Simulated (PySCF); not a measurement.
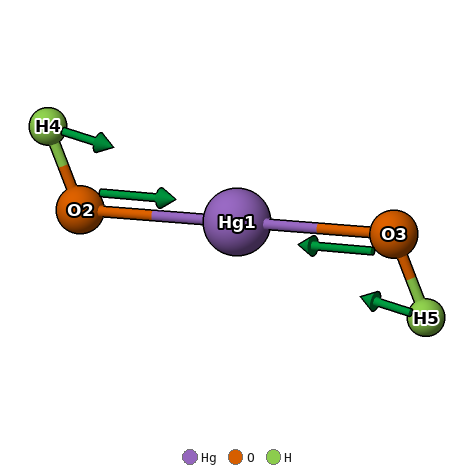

The arrows show one normal mode. Harmonic vibrations computed with RKS-based PBE0, Hg def2-TZVP with ECP60, O def2-TZVP, H def2-TZVP; scalar-relativistic core potentials; density fitting (PySCF 2.14.0) at a stationary point of the same level. It is a saddle point of order 1.

What kind of motion is it?

Answer. Mostly in-phase stretching of 2 Hg–O bonds.

Estimate its harmonic wavenumber.

Answer. 585 cm⁻¹, infrared intensity 0.0 km/mol; it is mode 4 of 9 counted from the lowest.

Time and hardware: the PySCF run behind this (5 atoms in its input) took 26 s of wall time on 4 threads (processor not recorded).
